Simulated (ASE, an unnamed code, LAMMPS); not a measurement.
# 1/2<110> screw dislocation dipole in Si (shuffle set) (120 atoms): cost and accuracy of settings

One fixed geometry of 1/2<110> screw dislocation dipole in Si (shuffle set) (120 atoms) is solved on a ladder of settings. A setting counts as converged where the r.m.s. difference of forces stays under 1 % of the r.m.s. force.

Calculated with the unnamed code; Kohn-Sham DFT, PBE, PAW (set soft_2), plane waves.

## Step 1: Set-up

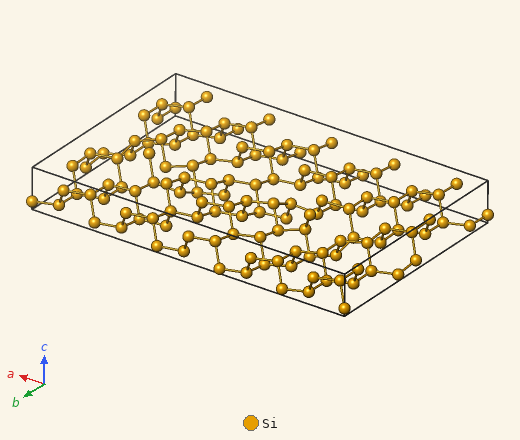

The cell as given, from a free direction (silicon orange). Some periodic images of atoms are drawn too.

The cell holds 120 atoms: 120 Si. Its edges and angles: a = 33.258 Å, b = 18.911 Å, c = 3.840 Å, α = 95.8°, β = 90.0°, γ = 90.0°. It derives from Si (diamond-structure). Diamond-structure Si (a = 5.431 Å), x, y, z along [11-2], [111], [1-10], 5 x 2 x 1 period; two opposite 1/2<110> screw dislocations along z, half a cell apart on one glide plane, laid by the isotropic elastic field summed over images, cell tilted by half the Burgers vector; annealed from 200 K for 3 ps and minimised with a classical potential.

What the set-up can't give: The cell is under 6 Å thick along one periodic direction, so every atom has periodic images of itself close by, which move with it. The host structure and its lattice constant were typed by rule, without a check against the phase diagram.

## Step 2: Making the structure

A classical potential prepares the built cell, by minimisation and a short run of dynamics.

This step: classical potential: Stillinger-Weber (Stillinger and Weber, Phys. Rev. B 31, 5262 (1985)) (LAMMPS stable Jul 2025 - Update 4).

Contents of in.lammps:

```
units metal
atom_style atomic
boundary p p p
atom_modify map array
read_data structure.data
pair_style sw
pair_coeff * * Si.sw Si
thermo_style custom step temp pe press lx ly lz fmax
thermo 200
timestep 0.001
velocity all create 200 2 dist gaussian
fix md all nvt temp 200 10 0.1
run 3000
unfix md
min_style cg
minimize 0 1e-4 3000 30000
write_data relaxed.data nocoeff
```

Launch:

```bash
lmp -in in.lammps -log log.lammps -screen none -nocite
```

Numbers of over 12 decimals in the logs are rounded to 6 here.

Log:

```text
LAMMPS (22 Jul 2025 - Update 4)
  120 atoms
   Step          Temp          PotEng         Press            Lx             Ly             Lz            Fmax     
         0   200           -508.81906     -451.55642      33.257947      18.911269      3.8204503      5.2294046    
       200   172.86093     -509.99806     -2093.9981      33.257947      18.911269      3.8204503      2.842139     
       400   202.32961     -511.74333     -2603.8822      33.257947      18.911269      3.8204503      1.8520906    
       600   148.4919      -511.34196     -4425.7839      33.257947      18.911269      3.8204503      3.0077104    
       800   165.20787     -512.04795     -2881.3912      33.257947      18.911269      3.8204503      1.7353739    
      1000   139.49513     -512.1526      -3539.6802      33.257947      18.911269      3.8204503      2.1094052    
      1200   120.93149     -512.095       -3169.5968      33.257947      18.911269      3.8204503      1.5473706    
      1400   121.54088     -512.26554     -4058.3391      33.257947      18.911269      3.8204503      2.0866125    
      1600   82.169378     -512.03752     -3682.7939      33.257947      18.911269      3.8204503      1.5534993    
      1800   83.935399     -512.55874     -4042.3348      33.257947      18.911269      3.8204503      1.6419371    
      2000   59.023253     -512.52107     -3738.1265      33.257947      18.911269      3.8204503      1.2969258    
      2200   57.34374      -512.85367     -4546.6461      33.257947      18.911269      3.8204503      1.1201981    
      2400   51.170994     -513.11523     -4077.5441      33.257947      18.911269      3.8204503      1.0088421    
      2600   41.440576     -513.35965     -5493.8646      33.257947      18.911269      3.8204503      0.75949931   
      2800   32.588641     -513.58659     -3925.1488      33.257947      18.911269      3.8204503      0.735018     
      3000   18.680793     -513.75294     -5722.4278      33.257947      18.911269      3.8204503      0.53461078   
3000 steps with 120 atoms
   Step          Temp          PotEng         Press            Lx             Ly             Lz            Fmax     
      3000   18.680793     -513.75294     -5722.4278      33.257947      18.911269      3.8204503      0.53461078   
      3061   18.680793     -514.04816     -5164.1862      33.257947      18.911269      3.8204503      1.5511471e-05
61 steps with 120 atoms
Minimization stats:
  Stopping criterion = force tolerance
  Energy initial, next-to-last, final = 
     -513.752939116991  -514.048161296053  -514.048161296726
  Force two-norm initial, final = 3.4684613 9.1067477e-05
  Force max component initial, final = 0.53461078 1.5511471e-05
  Iterations, force evaluations = 61 122
```

## Step 3: Plane-wave single point

The first run fixes the reference, at a cutoff of 420 eV.

Contents of input.yaml:

```yaml
crystal:
  lattice:
    - [33.25795, 0.0, 0.0]
    - [0.0, 18.91127, 0.0]
    - [0.0, -0.38992, 3.82045]
  atoms:
    - { symbol: Si, position: [0.8997, 0.0002, 0.7004] }
    - { symbol: Si, position: [0.89987, 0.12545, 0.7363] }
    - { symbol: Si, position: [0.96659, 0.16705, 0.728] }
    - { symbol: Si, position: [0.96681, 0.29199, 0.74314] }
    - { symbol: Si, position: [0.79996, 0.99975, 0.19474] }
    - { symbol: Si, position: [0.80004, 0.12525, 0.25749] }
    - { symbol: Si, position: [0.8666, 0.16772, 0.25778] }
    - { symbol: Si, position: [0.86677, 0.29311, 0.30411] }
    - { symbol: Si, position: [0.93346, 0.33442, 0.26298] }
    - { symbol: Si, position: [0.93395, 0.45927, 0.25174] }
    - { symbol: Si, position: [0.70013, 0.99955, 0.67335] }
    - { symbol: Si, position: [0.7003, 0.1248, 0.76271] }
    - { symbol: Si, position: [0.7668, 0.16765, 0.78122] }
    - { symbol: Si, position: [0.7669, 0.29315, 0.86466] }
    - { symbol: Si, position: [0.83334, 0.33553, 0.83062] }
    - { symbol: Si, position: [0.83448, 0.46139, 0.88761] }
    - { symbol: Si, position: [0.90029, 0.50189, 0.76912] }
    - { symbol: Si, position: [0.90111, 0.62215, 0.6185] }
    - { symbol: Si, position: [0.96687, 0.66704, 0.66971] }
    - { symbol: Si, position: [0.96644, 0.79155, 0.65264] }
    - { symbol: Si, position: [0.6, 0.99988, 0.1465] }
    - { symbol: Si, position: [0.60026, 0.1248, 0.25238] }
    - { symbol: Si, position: [0.66696, 0.16679, 0.28718] }
    - { symbol: Si, position: [0.66715, 0.29185, 0.39505] }
    - { symbol: Si, position: [0.7335, 0.33558, 0.39472] }
    - { symbol: Si, position: [0.73322, 0.4609, 0.51625] }
    - { symbol: Si, position: [0.79821, 0.50815, 0.42872] }
    - { symbol: Si, position: [0.80179, 0.61685, 0.98306] }
    - { symbol: Si, position: [0.86678, 0.6641, 0.11785] }
    - { symbol: Si, position: [0.8665, 0.78942, 0.12164] }
    - { symbol: Si, position: [0.93285, 0.83315, 0.16571] }
    - { symbol: Si, position: [0.93304, 0.95821, 0.18289] }
    - { symbol: Si, position: [0.49974, 0.0002, 0.62551] }
    - { symbol: Si, position: [0.5, 0.12512, 0.73139] }
    - { symbol: Si, position: [0.56679, 0.1665, 0.77656] }
    - { symbol: Si, position: [0.56696, 0.29126, 0.89365] }
    - { symbol: Si, position: [0.63356, 0.33345, 0.92359] }
    - { symbol: Si, position: [0.63313, 0.45796, 0.06517] }
    - { symbol: Si, position: [0.69889, 0.50286, 0.05885] }
    - { symbol: Si, position: [0.69971, 0.62311, 0.32974] }
    - { symbol: Si, position: [0.76552, 0.66361, 0.48872] }
    - { symbol: Si, position: [0.76666, 0.78947, 0.5576] }
    - { symbol: Si, position: [0.8331, 0.83185, 0.63401] }
    - { symbol: Si, position: [0.8332, 0.95735, 0.67607] }
    - { symbol: Si, position: [0.3997, 0.0002, 0.11519] }
    - { symbol: Si, position: [0.39987, 0.12545, 0.20455] }
    - { symbol: Si, position: [0.46659, 0.16705, 0.25444] }
    - { symbol: Si, position: [0.46681, 0.29199, 0.36424] }
    - { symbol: Si, position: [0.53354, 0.33327, 0.41985] }
    - { symbol: Si, position: [0.53352, 0.45775, 0.56435] }
    - { symbol: Si, position: [0.5998, 0.50043, 0.59858] }
    - { symbol: Si, position: [0.5996, 0.62426, 0.78405] }
    - { symbol: Si, position: [0.66605, 0.66573, 0.85497] }
    - { symbol: Si, position: [0.66654, 0.79058, 0.99107] }
    - { symbol: Si, position: [0.73323, 0.83189, 0.0735] }
    - { symbol: Si, position: [0.7334, 0.95728, 0.15256] }
    - { symbol: Si, position: [0.29996, 0.99975, 0.62041] }
    - { symbol: Si, position: [0.30004, 0.12525, 0.68316] }
    - { symbol: Si, position: [0.3666, 0.16772, 0.72534] }
    - { symbol: Si, position: [0.36677, 0.29311, 0.80439] }
    - { symbol: Si, position: [0.43346, 0.33442, 0.88683] }
    - { symbol: Si, position: [0.43395, 0.45927, 0.02292] }
    - { symbol: Si, position: [0.5004, 0.50074, 0.09385] }
    - { symbol: Si, position: [0.5002, 0.62457, 0.27932] }
    - { symbol: Si, position: [0.56648, 0.66725, 0.31355] }
    - { symbol: Si, position: [0.56646, 0.79173, 0.45805] }
    - { symbol: Si, position: [0.63319, 0.83301, 0.51366] }
    - { symbol: Si, position: [0.63341, 0.95795, 0.62345] }
    - { symbol: Si, position: [0.20013, 0.99955, 0.1416] }
    - { symbol: Si, position: [0.2003, 0.1248, 0.17749] }
    - { symbol: Si, position: [0.2668, 0.16765, 0.20183] }
    - { symbol: Si, position: [0.2669, 0.29315, 0.24388] }
    - { symbol: Si, position: [0.33334, 0.33553, 0.3203] }
    - { symbol: Si, position: [0.33448, 0.46139, 0.38917] }
    - { symbol: Si, position: [0.40029, 0.50189, 0.54816] }
    - { symbol: Si, position: [0.40111, 0.62214, 0.81904] }
    - { symbol: Si, position: [0.46687, 0.66704, 0.81273] }
    - { symbol: Si, position: [0.46644, 0.79155, 0.9543] }
    [... 36 atom lines left out ...]
    - { symbol: Si, position: [0.06648, 0.66725, 0.16909] }
    - { symbol: Si, position: [0.06646, 0.79173, 0.14907] }
    - { symbol: Si, position: [0.13319, 0.83301, 0.13475] }
    - { symbol: Si, position: [0.13341, 0.95795, 0.14989] }
    - { symbol: Si, position: [0.03304, 0.83374, 0.66489] }
    - { symbol: Si, position: [0.03321, 0.9585, 0.67256] }
kpoints:
  mp_grid: { grid: [1, 1, 4] }
hamiltonian:
  xc: pbe
scf:
  occupations: { method: fermi_dirac, width: 0.05 }
output:
  forces: true
  stress: true
  populations: true
  dos:
    method: { smearing: { sigma: 0.1 } }
    de: 0.1
    projected: { site_lists: { Si: [Si] } }
  eigenvalues: true
  write_density: true
  write_potential: true
  volumetric_format: npy
  elf: true
```

Launch:

```bash
dft run input.yaml --threads 4 --pin off --max-ram 8192MiB --backend cpu --events-out ev --progress --plain --runs-dir out
```

Log:

```text
Warning: the atoms were moved onto the symmetric positions of the space group found under crystal.symmetry.tolerance 1.0e-5 (fractional; no operation is sought that the atoms, as they stand in a round, miss by more than twice it, and no atom is moved by as much as it), and the run uses the moved positions. [...]
Warning: crystal.symmetry: narrowed to the stabiliser of the k-point mesh — unitary ops 4 → 2; excluded 2 operations that carry a point of the 1×1×4 mesh (shift [0, 0, 0]) off the mesh (the run samples exactly the mesh kpoints.mp_grid names, as under crystal.symmetry.detect: [...]
Engine: dft, aarch64-unknown-linux-gnu
Pseudopotentials: kind: paw
Pseudopotential: Si, paw, valence charge 4, recommended cutoff 420 eV (normal), Si.paw
[... 5 lines on functional and potentials left out ...]
Crystal: 120 atoms, lattice volume = 2402.872 Å³
Basis set: ecut = 420 eV, 47099 PW (Γ), exchange–correlation on 450×256×54 points (8 copies of the dense FFT grid, shifted against one another)
Bands: 360, of which v1, the nominal top of the filled ones, is band 240 counted from 1 (239 counted from 0)
Symmetry: 2 space group operations
k-points: 3 of 4
[... 3 lines on functional and potentials left out ...]
Initial density: superposition of atomic densities (neutral atoms: chi_scale 0, normalization atom), corrected by the library's trained network
Initial wavefunctions: pseudopotential atomic-orbital guess
Functional: x = pbe(κ = 0.804, μ = 0.219515), c = pbe(β = 0.066725)
SCF iter   1: F=—  HF=-76286.824967 eV  |F-HF|=—  |Δ(HF+E_count)|=         —  Δρ=1.92e-3  dr2=3.16e-1  ethr=1.77e-3  ⟨swp⟩=6.0  Hψ=5163  notcnv=0  defer=170
preconditioner: auto → Kerker (q_TF=auto, 2.086 Å⁻¹)  [metal: Δε(μ)=0.111 eV  Ē_g=7.774 eV  σ=0.050 eV  W_gap=0.50  n_scr=386 (ndim 8)  ℏωp=16.6 eV  f_vac=0.000  D(μ)=8.06/eV (n_scr^D=32)]
SCF iter   2: F=—  HF=-76286.819629 eV  |F-HF|=—  |Δ(HF+E_count)|=   5.34e-3  Δρ=1.15e-3  dr2=1.61e-1  ethr=6.58e-5  ⟨swp⟩=1.0  Hψ=1242  notcnv=0  defer=197
SCF iter   3: F=—  HF=-76286.809028 eV  |F-HF|=—  |Δ(HF+E_count)|=   1.06e-2  Δρ=2.14e-4  dr2=2.08e-2  ethr=3.36e-5  ⟨swp⟩=2.3  Hψ=1053  notcnv=0  defer=197
SCF iter   4: F=—  HF=-76286.808106 eV  |F-HF|=—  |Δ(HF+E_count)|=   9.22e-4  Δρ=8.93e-5  dr2=6.41e-3  ethr=4.33e-6  ⟨swp⟩=1.0  Hψ=818  notcnv=0  defer=197
SCF iter   5: F=—  HF=-76286.807756 eV  |F-HF|=—  |Δ(HF+E_count)|=   3.50e-4  Δρ=4.66e-5  dr2=1.46e-3  ethr=1.34e-6  ⟨swp⟩=1.0  Hψ=818  notcnv=0  defer=197
SCF iter   6: F=—  HF=-76286.807691 eV  |F-HF|=—  |Δ(HF+E_count)|=   6.54e-5  Δρ=1.84e-5  dr2=4.00e-4  ethr=3.03e-7  ⟨swp⟩=1.0  Hψ=818  notcnv=0  defer=197
SCF iter   7: F=—  HF=-76286.807774 eV  |F-HF|=—  |Δ(HF+E_count)|=   8.34e-5  Δρ=1.05e-5  dr2=9.85e-5  ethr=8.33e-8  ⟨swp⟩=1.0  Hψ=818  notcnv=0  defer=197
SCF iter   8: F=—  HF=-76286.806089 eV  |F-HF|=—  |Δ(HF+E_count)|=   1.68e-3  Δρ=5.72e-6  dr2=1.76e-5  ethr=2.05e-8  ⟨swp⟩=1.0  Hψ=1080  notcnv=0  defer=201
SCF iter   9: F=—  HF=-76286.806089 eV  |F-HF|=—  |Δ(HF+E_count)|=   4.03e-7  Δρ=2.44e-6  dr2=1.59e-6  ethr=3.66e-9  ⟨swp⟩=1.0  Hψ=818  notcnv=0  defer=201
SCF iter  10: F=—  HF=-76286.806089 eV  |F-HF|=—  |Δ(HF+E_count)|=   4.17e-8  Δρ=8.45e-7  dr2=3.29e-7  ethr=3.32e-10  ⟨swp⟩=1.0  Hψ=818  notcnv=0  defer=201
SCF iter  11: F=-76286.806088 eV  HF=-76286.806089 eV  |F-HF|=3.53e-8  |Δ(HF+E_count)|=   1.24e-8  Δρ=3.93e-7  dr2=4.34e-8  ethr=2.08e-11  ⟨swp⟩=20.0  Hψ=9209  notcnv=0
SCF 1 converged in 11 iterations: F = -76286.806088 eV  dr2 = 4.34e-8
  greatest PAW one-centre occupation: 0.642 electrons in one spin orbital (limit 2), on the Si atom at site 100 (counted from 0), in its partial waves of l = 0
SCF converged after 11 iterations
Free energy (F): -76286.806088 eV
Harris-Foulkes:  -76286.806089 eV  (|F-HF|=3.53e-8)
Internal energy: -76286.728199 eV  (E = F + TS)
E sigma→0 (E₀):  -76286.767144 eV
Entropy (-TS):   -0.077890 eV (-0.649 meV/atom)
Fermi energy:    6.440141 eV
--- Per-component energies (eV) ---
  E_band       = 579.442680
  E_kinetic    = 4834.317678
  E_local      = -3214.875243  (includes V_loc(G=0)·N_el)
  E_nonlocal   = 3110.941777
  E_hartree    = 873.124399
  E_xc         = -6616.540031
  E_vxc        = -5601.509775  (∫ρ·V_xc dr)
  E_paw        = -61532.316743  (= ΣΔE_a)
  E_vpaw       = -295.681684  (= ΣTr[D̂ρ^β])
  E_aug_tail   = 0.000724  (compensation charges beyond the density's cutoff)
  E_ewald      = -13741.380759
  E_smearing   = -0.077890  (= −TS)
  E_closure    = -0.000000  (closes the sum)
  Σ components = -76286.806088   (vs F -76286.806088, Δ=0.00e0)
--- Forces (eV/Å), atoms counted from 1 ---
  atom   1  Si     0.01854606    -0.02153066    -0.01930440
  atom   2  Si    -0.03139671     0.01516774     0.01439196
  atom   3  Si     0.01441382    -0.03119902    -0.05253463
  atom   4  Si    -0.00814803     0.02827662     0.03113957
  atom   5  Si    -0.00567958    -0.03202693    -0.00200556
  atom   6  Si     0.00711941     0.03489343     0.00232406
  atom   7  Si     0.05863693     0.00652234    -0.00341660
  atom   8  Si    -0.05663292    -0.05116616    -0.02767030
  atom   9  Si     0.01186738    -0.05340676    -0.09102357
  atom  10  Si    -0.02861406    -0.07687320    -0.02615106
  atom  11  Si     0.02212646    -0.02264139     0.01272219
  atom  12  Si    -0.01346967     0.02534935    -0.03648084
  atom  13  Si     0.02024695    -0.02739544     0.05523431
  atom  14  Si     0.03121471     0.04057578    -0.03519535
[...]
atom 119  Si    -0.00903947    -0.03585727    -0.04491713
  atom 120  Si    -0.00314688     0.04222204     0.03597447
  max |Σ_I F_I| component: 1.69e-16 eV/Å
--- Stress (GPa, compression-positive) ---
        1.396132      -0.814439      -0.070969
       -0.814439       1.259485       0.017783
       -0.070968       0.017783       0.908946
  P = ⅓ Tr σ = 1.1882 GPa (11.882 kbar)
--- Band table (eV) ---
  k-point 0: bands = ["-5.7261", "-5.6400", "-5.5667", "-5.3847", [... 344 levels ...], "9.8283", "9.8378", "9.8391", "9.8613", "9.9052", "9.9137", "9.9162", "9.9179", "9.9868", "9.9919", "9.9933", "10.0087"]
  k-point 1: bands = ["-5.1789", "-5.0968", "-5.0228", "-4.9139", [... 344 levels ...], "10.5208", "10.5382", "10.5429", "10.5605", "10.5699", "10.5962", "10.6286", "10.6580", "10.6898", "10.7113", "10.7191", "10.7501"]
  k-point 2: bands = ["-3.6942", "-3.6757", "-3.6391", "-3.6305", [... 344 levels ...], "10.2055", "10.2711", "10.3540", "10.4065", "10.4565", "10.4747", "10.5373", "10.5478", "10.5479", "10.5590", "10.5696", "10.5857"]
--- Löwdin populations: 120 sites ---
  site symbol       q [e]
     0     Si      3.9605
     1     Si      3.9643
     2     Si      3.9617
[...]
119     Si      3.9621
  spilling = 0.009726 (of n_electrons = 480.000000)
```

Wall time 3.3 min (4 threads of Arm Neoverse V1, shared host); peak memory 6.1 GiB; 13 min of CPU time.

The program notes that it cut back its work space to fit the memory limit and positions were snapped to a detected symmetry. Further notices: symmetry narrowed by mesh.

The run gave:

* free energy: -76286.8061 eV
* free energy per atom: -635.7234 eV/atom
* SCF cycles: 11
* pressure: 1.188 GPa
* r.m.s. force component: 0.09463 eV/Å
* longest force: 0.5934 eV/Å
* Fermi energy: 6.44 eV
* levels partly filled by over 2 per cent: 6
* spilling of the projection: 0.009726

The r.m.s. force component of 0.095 eV/Å and the pressure of 1.2 GPa set the scale for the differences below.

## Step 4: Norm-conserving potentials (490 eV)

The potentials are swapped, which tests an error that a higher cutoff doesn't remove. Both sets freeze the same number of core electrons. Besides, the cutoff goes from 420 to 490 eV.

This step: Kohn-Sham DFT, PBE, norm-conserving pseudopotentials, plane waves (unnamed code).

input.yaml, the sections that differ from step 3:

```yaml
hamiltonian:
  xc: pbe
  pseudopotentials: { kind: nc }
output:
  forces: true
  stress: true
  populations: true
  dos:
    method: { smearing: { sigma: 0.08 } }
    de: 0.1
    projected: { site_lists: { Si: [Si] } }
  eigenvalues: true
# crystal, kpoints, scf: as in step 3
```

Log:

```text
[...]
Crystal: 120 atoms, lattice volume = 2402.872 Å³
Basis set: ecut = 489.804952 eV, 58953 PW (Γ), exchange–correlation on 486×288×60 points (8 copies of the dense FFT grid, shifted against one another)
Bands: 360, of which v1, the nominal top of the filled ones, is band 240 counted from 1 (239 counted from 0)
Symmetry: 2 space group operations
k-points: 3 of 4
[...]
SCF iter   1: F=—  HF=-13814.350001 eV  |F-HF|=—  |Δ(HF+E_count)|=         —  Δρ=4.52e-2  dr2=4.57e1  ethr=3.10e-3  ⟨swp⟩=7.0  Hψ=5618  notcnv=0  defer=145
[...]
SCF iter  12: F=—  HF=-13804.147455 eV  |F-HF|=—  |Δ(HF+E_count)|=   1.42e-8  Δρ=5.21e-7  dr2=1.22e-7  ethr=1.17e-10  ⟨swp⟩=1.3  Hψ=835  notcnv=0  defer=284
SCF iter  13: F=-13804.147455 eV  HF=-13804.147455 eV  |F-HF|=1.66e-8  |Δ(HF+E_count)|=   4.13e-9  Δρ=1.83e-7  dr2=1.87e-8  ethr=2.08e-11  ⟨swp⟩=18.0  Hψ=7428  notcnv=0
SCF 1 converged in 13 iterations: F = -13804.147455 eV  dr2 = 1.87e-8
SCF converged after 13 iterations
Free energy (F): -13804.147455 eV
[...]
Internal energy: -13804.069279 eV  (E = F + TS)
E sigma→0 (E₀):  -13804.108367 eV
Entropy (-TS):   -0.078176 eV (-0.651 meV/atom)
Fermi energy:    6.444803 eV
[...]
Σ components = -13804.147455   (vs F -13804.147455, Δ=0.00e0)
--- Forces (eV/Å), atoms counted from 1 ---
  atom   1  Si     0.01831635    -0.02081017    -0.01813074
  atom   2  Si    -0.03076452     0.01418732     0.01469034
  atom   3  Si     0.01397525    -0.03082427    -0.05169193
  atom   4  Si    -0.00783026     0.02745082     0.03074899
[...]
atom 120  Si    -0.00277208     0.04172401     0.03484823
  max |Σ_I F_I| component: 1.37e-16 eV/Å
--- Stress (GPa, compression-positive) ---
        1.365987      -0.815802      -0.070850
       -0.815802       1.221945       0.016313
       -0.070850       0.016313       0.875290
  P = ⅓ Tr σ = 1.1544 GPa (11.544 kbar)
--- Band table (eV) ---
[...]
--- Löwdin populations: 120 sites ---
  site symbol       q [e]
     0     Si      3.9618
     1     Si      3.9657
     2     Si      3.9631
[...]
119     Si      3.9634
  spilling = 0.009355 (of n_electrons = 480.000000)
```

Run time: 5.5 min. Hardware: 4 threads; peak memory 7.5 GiB.

Forces differ from the reference by 2.0 meV/Å r.m.s., 2.1 % of their size; the pressure by -0.034 GPa. It took 5.5 min and 13 cycles; the reference's time can't be set against it, since the two runs asked for unlike analyses.

(Continued in part 2 of 3.)

[Logs are printed without paths, hosts, clocks, repeated set-up lines and the standing remarks that a program may print on its own settings, such as how far it seeks lower states.]

[Hosts, paths, dates, database ids (printed as entryN), source tags and the programs' standing remarks are cut or masked in the printed files.]
